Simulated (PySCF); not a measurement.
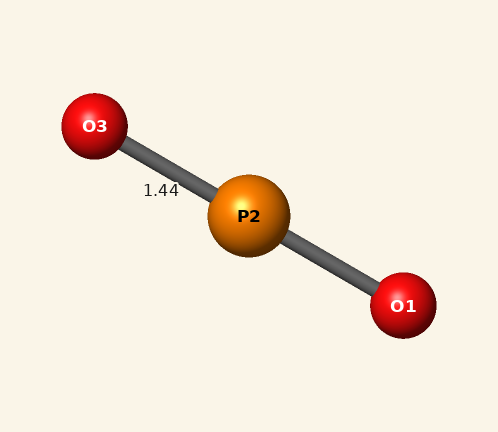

Bond lengths are marked in Å; every bond is drawn as one stick. State: charge +1, singlet. Computed geometry: PBE0-D3(BJ)/def2-SVP optimisation. No frequency run is at hand to confirm it as a minimum.

Which of the marked bonds are single, double, triple or aromatic?

Answer. P2–O3 double. This is one Lewis structure.

Write the SMILES.

Answer. O=[P+]=O

Timing: the PBE0-D3(BJ)/def2-SVP geometry optimisation behind this (3 atoms in its input) needed 4.8 s of wall time on one thread of Arm Neoverse V1, with a peak memory of 0.26 GiB. The host was shared with other jobs.
